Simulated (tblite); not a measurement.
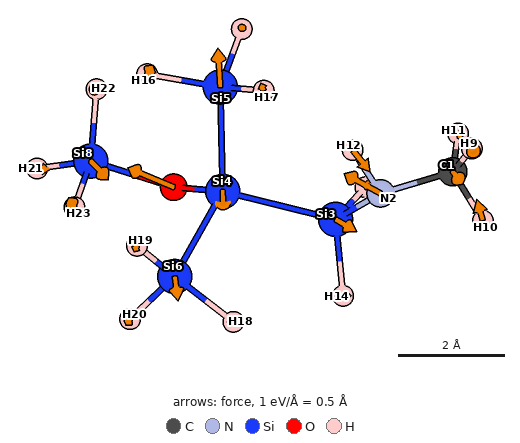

Starting geometry of CH15NOSi5 with the computed forces as orange arrows. The picture is a ball-and-stick view, seen face on.

All numbers below come from tblite 0.8.0, GFN2-xTB geometry optimisation, gas phase. 

> Is this structure relaxed? If not, where do the atoms go?

It isn't relaxed: the largest force vector, on the O atom, is 2.62 eV/Å. The final displacements have little in common with the starting forces (cosine between the two patterns 0.28). The energy falls by 1.935 eV in 185 geometry steps. The atom that moves furthest after the best rigid fit is an H atom (1.73 Å). Largest moves by element: H 1.73 Å, Si 0.75 Å, C 0.70 Å, O 0.69 Å, N 0.38 Å. Near-neighbour distances that change, for instance: Si–Si 3.395 → 4.243 Å, Si–Si 2.719 → 3.198 Å, Si–Si 2.208 → 2.341 Å, O–Si 1.729 → 1.609 Å. Bond angles that change, for instance: Si–O–Si 104.6° → 156.8°, Si–N–H 105.3° → 118.8°, Si–Si–O 113.6° → 100.4°. Among other motions, groups turn about Si–Si by about 30°.

Cost: the GFN2-xTB geometry optimisation behind this (23 atoms in its input) took 4.6 s of wall time on one thread of Arm Neoverse N1, with a peak memory of 0.19 GiB. The host was shared with other jobs, which can slow a run.
